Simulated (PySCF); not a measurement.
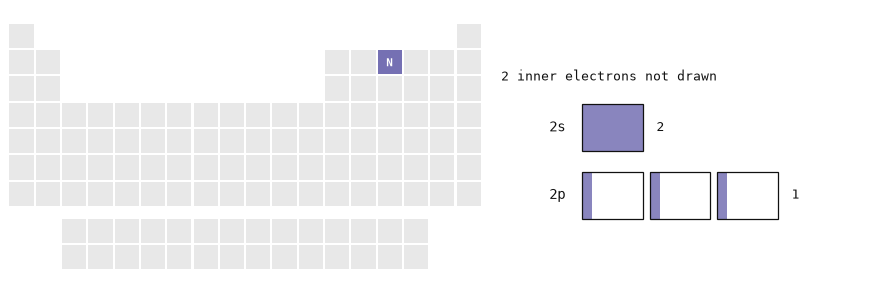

Fig. 1: Left, the place of nitrogen in the periodic table; right, the outer shells of the nominal configuration: a box for each of the 2l + 1 orbitals, shaded by the share of the shell that is filled, with the electron count at the right.

N²⁺: atomic calculation

System: N²⁺, configuration 1s2 2s2 2p1, multiplicity 2.
Method: unrestricted PBE0, STO-3G, non-relativistic, point nucleus (PySCF).

### What the run reported

- outcome: converged
- total energy: −52.199843 hartree
- kinetic energy: 49.865357 hartree
- ⟨S²⟩: 0.750
- ⟨L²⟩: 2.00
- SCF iterations: 1
- hardware: 1 thread of Arm Neoverse V1, 23 GiB of memory available, shared host

### What is odd here

The input is odd on purpose: minimal basis. The program ran to the end. Its numbers are those of this setting; this run alone doesn't show how far the oddity moves them.

### The input
```python
from pyscf import gto, scf, dft, mp, cc
import basis_set_exchange as bse
mol = gto.M(atom="N 0 0 0", charge=2, spin=1, symmetry="D2h",
            basis=gto.basis.parse(bse.get_basis("STO-3G", elements=["N"], fmt="nwchem", header=False)))
mf = dft.UKS(mol, xc="PBE0")
mf.irrep_nelec = {'Ag': (2, 2), 'B2u': (1, 0)}
mf.kernel()
```

The script is an equivalent of what the driver set up; the driver started from orbitals of its own, so the log can be shorter than this script's would be, and it computed the properties (radii, ⟨L²⟩, response) afterwards. It held the occupations shell by shell, which the script's counts by irreducible representation don't always enforce.

The run was one of a batch that the task file lists, launched with:
```bash
OMP_NUM_THREADS=1 python <driver script> TASK.json OUT
```

### The program's output (extracts)
```
damping factor = 0
level_shift factor = 0
DIIS = <class 'pyscf.scf.diis.CDIIS'>
diis_start_cycle = 1
diis_space = 10
diis_damp = 0
SCF conv_tol = 1e-09
SCF conv_tol_grad = None
number electrons alpha = 3  beta = 2
XC functionals = PBE0
    C. Adamo and V. Barone.,  J. Chem. Phys. 110, 6158 (1999)
    M. Ernzerhof and G. E. Scuseria.,  J. Chem. Phys. 110, 5029 (1999)
cycle= 1 E= -52.1998431100285  delta_E= 7.11e-15  |g|=    0  |ddm|= 5.8e-16
converged SCF energy = -52.1998431100285  <S^2> = 0.75  2S+1 = 2
```

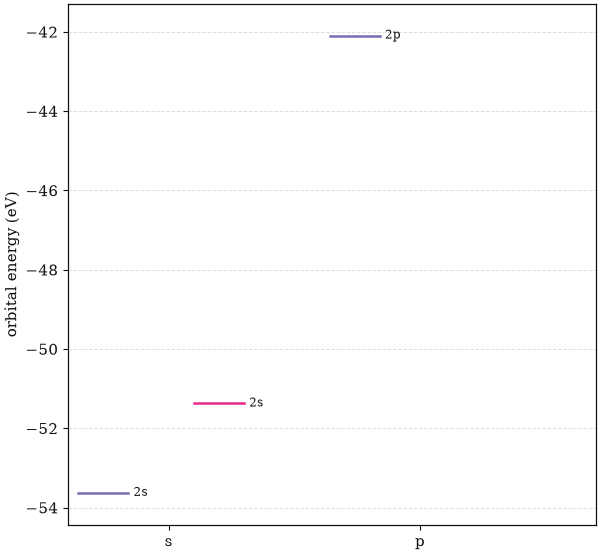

Fig. 2: Orbital energies of the mean field, from the top down to −53.6 eV, by angular momentum, α spin at the left of each column and β at the right; ×n counts the orbitals under one label. The highest filled orbital is 2p α at −42.1 eV, the lowest empty one p α at −37.2 eV.

Cost: the PySCF run behind this needed 0.02 s of wall time on one thread of Arm Neoverse V1. The machine was shared with other jobs. Work shared with other runs, such as the integrals, isn't counted.
